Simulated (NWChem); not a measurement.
**Energy and gradient calculation of SiH2**

SiH2, computed with HF/aug-cc-pVTZ, RHF (NWChem 7.3.0).

The geometry comes from this level: PBE0-D4/def2-TZVP.

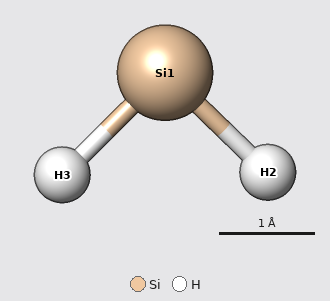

*The input geometry (ball-and-stick view, seen on its broad side; atoms are numbered from 1 in the order of the input).*

Input file:
```python
from ase import Atoms
from ase.calculators.nwchem import NWChem

system = Atoms(['Si', 'H', 'H'], positions=[
    [-0.491200, 0.468600, -0.213600],
    [0.840300, 0.578600, 0.522500],
    [-0.349100, -1.047200, -0.308900],
])

calc = NWChem(
    label='test',
    theory='scf',
    memory='2200 mb',
    basis='aug-cc-pVTZ',
    basispar='spherical bse',
    scf={'nopen': '0', 'rhf': None, 'thresh': '1e-08', 'maxiter': '80'},
)
system.calc = calc

forces = system.get_forces()
e = system.get_potential_energy()
print(f"E = {e:.6f} eV")
print("forces (eV/A):")
for s, f in zip(system.symbols, forces):
    print(f"{s:2s} {f[0]:10.5f} {f[1]:10.5f} {f[2]:10.5f}")
print("dipole (e A):", system.get_dipole_moment().round(4))
```

File test.nwi:
```
title "test"

permanent_dir test

scratch_dir test

start test

geometry units angstrom nocenter noautosym noautoz
  Si -4.9120000000000003e-01 4.6860000000000002e-01 -2.1360000000000001e-01
  H  8.4030000000000005e-01 5.7860000000000000e-01 5.2249999999999996e-01
  H  -3.4910000000000002e-01 -1.0471999999999999e+00 -3.0890000000000001e-01
end

memory 2200 mb

basis spherical bse noprint
   * library aug-cc-pVTZ
end

scf
  nopen 0
  rhf
  thresh 1e-08
  maxiter 80
end

task scf gradient
```

Launched with:
```bash
export ASE_NWCHEM_COMMAND="nwchem PREFIX.nwi > PREFIX.nwo"
python run.py
```

Output:
```
E = -7892.130875 eV
forces (eV/A):
Si    0.30627   -0.29259    0.13313
H    -0.17124    0.12130   -0.07924
H    -0.13503    0.17129   -0.05389
dipole (e A): [ 0.0353 -0.0337  0.0154]
```

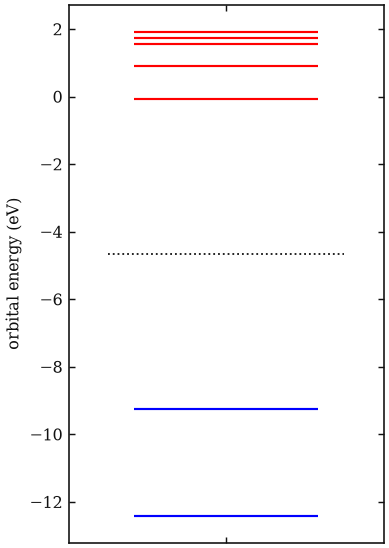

*Orbital energies near the frontier; the dotted line parts filled from empty levels, and levels within 0.02 eV of each other stand side by side.*

Highest filled −9.25 eV, lowest empty −0.08 eV, 9.17 eV apart.

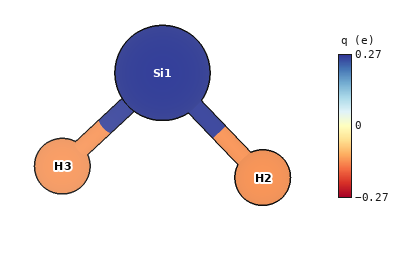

*Mulliken charges, as the colour of each atom (ball-and-stick view, seen at a tilt; atoms are numbered from 1 in the order of the input).*

By element: Si +0.26 and H −0.13 e.

Key numbers:

| quantity | value |
| --- | --- |
| outcome | converged |
| total energy | −290.030463 hartree |
| basis functions | 96 |
| largest force | 0.444 eV/Å |
| HOMO | −9.25 eV |
| LUMO | −0.08 eV |
| dipole moment | 0.25 D |
| hardware | 1 thread of AMD EPYC (Zen 3), 64 GiB of memory available, shared host |
| wall time | 53 s |
| peak memory | 0.11 GiB |
